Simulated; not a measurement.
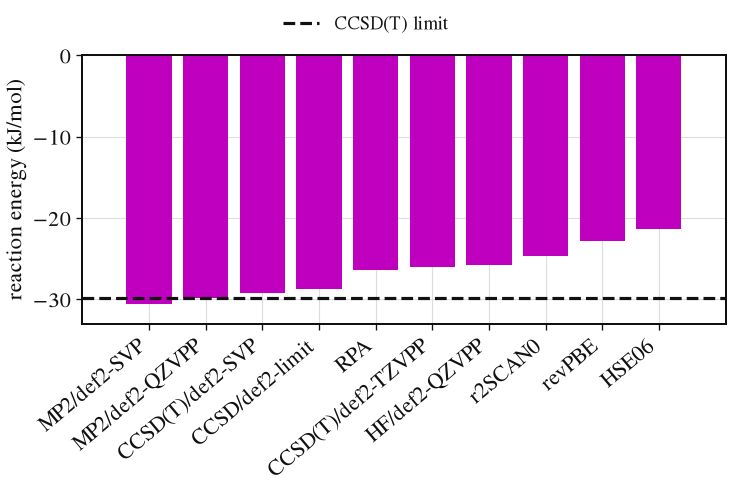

Electronic reaction energy of SnNH₅ ([NH2][SnH3]) + C₂H₆O (CCO) → C₂H₈OSn (CC[O][SnH3]) + NH₃ (N) (SMILES in brackets) at several levels (functionals in def2-TZVPP unless a basis is named), isolated molecules at PBE0-D4 triple-zeta geometries, minima by their frequencies, no zero-point or thermal terms. The line is frozen-core CCSD(T) at the basis limit (MP2 extrapolated from triple and quadruple zeta, plus CCSD(T) less MP2 in a smaller set). RPA holds a correlation term that converges slowly with the basis, so part of the distance to the limit is basis error. The distance of MP2/def2-SVP, MP2/def2-QZVPP, CCSD(T)/def2-SVP and CCSD(T)/def2-TZVPP to the limit includes basis error. Core potentials past Kr.

What range do the values span, the line included?

Answer. From −30.7 kJ/mol (MP2/def2-SVP) to −21.3 kJ/mol (HSE06).

Which level comes closest to the line (CCSD(T) limit), and which misses most?

Answer. Closest MP2/def2-QZVPP (−29.8 kJ/mol), against −29.9 kJ/mol; farthest HSE06 (−21.3 kJ/mol).

Known limits of this run: outer-core shells are correlated without core-valence functions, which makes the correlated values less sure; spin-orbit coupling is left out, and with Sn it can shift these values; one conformer of each flexible molecule.
